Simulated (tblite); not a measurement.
**Run report: C₂H₆F₃Si (charge −1), relaxed scan**

The run: relaxed scan of C₂H₆F₃Si, charge −1, SMILES C[Si-](C)(F)(F)F. Method and program: GFN2-xTB relaxed scan under a harmonic restraint, gas phase (tblite 0.8.0).

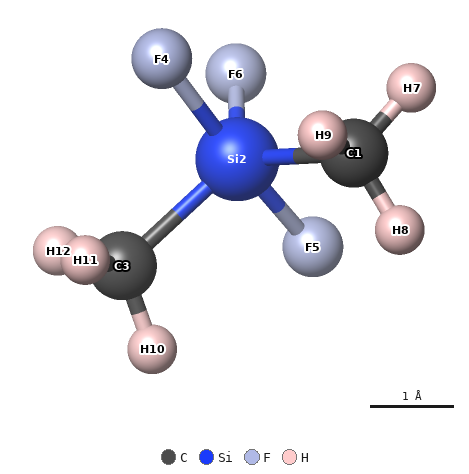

Figure 1. The input geometry (ball-and-stick view, seen at a tilt; atoms are numbered from 1 in the order of the input).

Input:
```
{"job": {"xc": "GFN2-xTB", "basis": "xTB", "coordinate": [["a", [2, 1, 3], 0.5], ["a", [2, 1, 4], 0.5], ["a", [2, 1, 0], -0.5], ["a", [2, 1, 5], -0.5]], "kind": "drive"}, "charge": -1, "multiplicity": 1}
C     -1.574241     0.430378     0.600713
Si    -0.049046    -0.562921     0.020257
C      1.638926     0.322828    -0.104853
F      0.291205    -1.103519     1.636526
F     -0.410931    -0.262120    -1.652739
F     -0.184005    -2.158179    -0.359576
H     -2.442852    -0.220675     0.627384
H     -1.797778     1.250315    -0.073229
H     -1.433619     0.832257     1.598371
H      1.650688     1.056525    -0.903247
H      1.895934     0.820055     0.824532
H      2.416917    -0.405628    -0.312351
```

The first line tells a small driver script what to run in tblite; the rest is the geometry in Å.

Command:
```bash
OMP_NUM_THREADS=1 python <driver script> task.json out
```

The program's output:
```
point  coordinate     E/eV
  0    -21.000     -643.40099
  1    -14.000     -643.36734
  2     -6.900     -643.32246
  3      0.400     -643.27633
  4      7.700     -643.23445
  5     15.100     -643.19991
  6     22.300     -643.17157
  7     29.400     -643.14708
```

Key numbers:

```tsv
quantity	value
outcome	converged
hardware	1 CPU thread, shared host
wall time	0.79 s
peak memory	0.19 GiB
```

Hardware used: one thread of Intel Xeon Platinum 8581C. The machine was shared with other jobs.
